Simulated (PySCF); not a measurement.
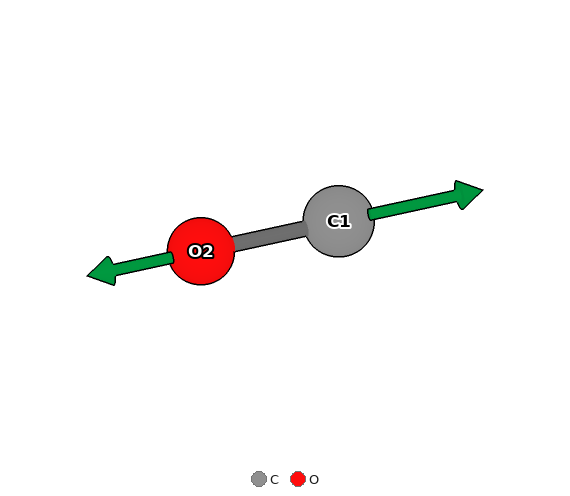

The arrows show one normal mode. Harmonic vibrations computed with RKS-based PBE, C def2-SVP, O def2-SVP; non-relativistic; density fitting (PySCF 2.14.0) at a stationary point of the same level.

> What kind of motion is it?

Mostly C–O stretching.

> At what wavenumber does it lie?

2160 cm⁻¹, symmetry σ+ in C∞v, infrared intensity 59 km/mol; it is mode 1 of 1 counted from the lowest.

The PySCF run behind this (2 atoms in its input) needed 1.6 s of wall time on 2 threads of Arm Neoverse V1. The host was shared, so the time is rough.
